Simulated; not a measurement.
**Ligand exchange: SiH(CH3)2Br + C2H5I → SiH(CH3)2I + C2H5Br**

Species: SiH(CH3)2Br, singlet; C2H5I (iodoethane) `CCI`, singlet; SiH(CH3)2I, singlet; C2H5Br (bromoethane) `CCBr`, singlet. The partners trade Br for I: Si–Br and C–I bonds give way to Si–I and C–Br.

Shapes, held fixed at every level: PBE0-D4/def2-TZVP. Programs: an electronic-structure code. The zero-point and thermal change to 298 K, harmonic and unscaled (PBE0-D4/def2-TZVP), is +0.7 kJ/mol.

```tsv
level	kind	ΔH(298 K) (kJ/mol)	less CCSD(T)/def2-TZVPP
HF/def2-SVP	Hartree–Fock	+15.0	-3.7
SPW92/def2-TZVPP	LDA	+15.1	-3.6
PBE-D4/def2-TZVPP	GGA	+15.3	-3.4
wB97M-V/def2-TZVPP	range-separated hybrid	+17.5	-1.2
MP2/def2-SVP	perturbation theory	+17.8	-0.9
MP2/def2-TZVPP	perturbation theory	+17.9	-0.8
CCSD/def2-TZVPP	coupled cluster or CI	+18.5	-0.2
CCSD(T)/def2-TZVPP	coupled cluster or CI	+18.7	0.0
```

The highest level, CCSD(T)/def2-TZVPP, gives ΔH(298 K) = +18.7 kJ/mol; the levels span +15.0 to +18.7. The column of differences is taken from that level and isn't an error. No measured value is set beside it here. For atoms past krypton def2 sets carry core potentials with scalar relativity. Relativity is left out for Br. Outer-core shells of Br, I are correlated in most correlated rows, in sets that cover them unevenly.

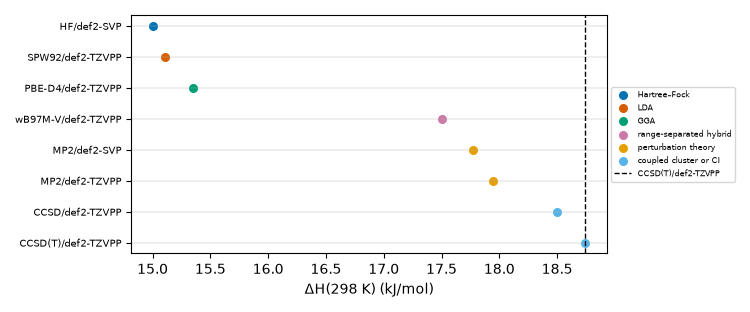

The values of the table, level by level.

Timing: 24 timed runs behind this (inputs of 8 to 11 atoms) needed 0.7 s to 3.8 min of wall time each (median 6.5 s), on 2 to 4 threads of Arm Neoverse V2 or Intel Xeon at 2.6 GHz (where recorded). Of these: PBE-D4/def2-TZVPP single point (4 runs), 1.4 to 2.8 s each; PBE0-D4/def2-TZVP vibrational analysis (4 runs), 51 s to 2.9 min each. Each time covers all that its run computed. Some hosts were shared, so the times are rough. The program was a development build.
